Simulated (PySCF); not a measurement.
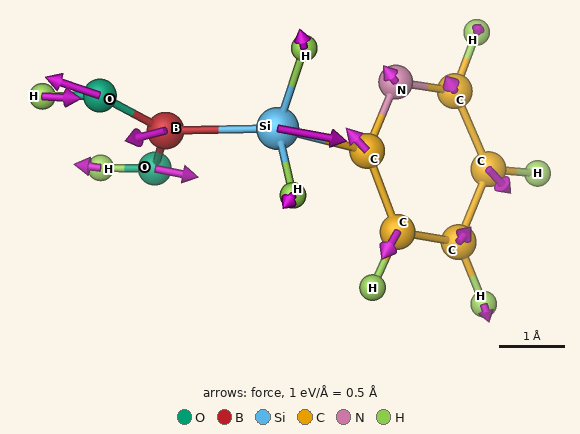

Starting geometry of C₅H₈BNO₂Si with the computed forces as purple arrows. Style: ball-and-stick. Shown at a tilt.

The start comes from GFN2-xTB. Its atoms were then displaced at random by about 0.01 Å.

Method: PBE0-D3(BJ)/def2-SVP geometry optimisation, gas phase (PySCF). 

Is this structure relaxed? If not, where do the atoms go?

Answer. It isn't relaxed: the largest force vector, on the Si atom, is 2.25 eV/Å. The final displacements have little in common with the starting forces (cosine between the two patterns 0.00). The largest move after the best rigid fit is that of an H atom, 0.99 Å. Largest moves by element: H 0.99 Å, N 0.60 Å, O 0.58 Å, C 0.56 Å, Si 0.42 Å, B 0.16 Å. Near-neighbour distances that change, for instance: B–Si 1.949 → 2.031 Å, H–Si 1.463 → 1.498 Å, C–Si 1.931 → 1.897 Å, C–C 1.370 → 1.396 Å. Bond angles that change, for instance: C–Si–H 102.2° → 108.5°, B–Si–H 117.3° → 112.0°, B–O–H 120.4° → 115.1°. Among other motions, torsion angles change about C–Si by about 40°, B–Si by about 25°. After 14 geometry steps the energy has fallen by 27.1 kJ/mol.

Cost: the PBE0-D3(BJ)/def2-SVP geometry optimisation behind this (18 atoms in its input) took 4.8 min (wall time) on one thread of Arm Neoverse V1, with a peak memory of 0.78 GiB. The host was shared with other jobs, which can slow a run.
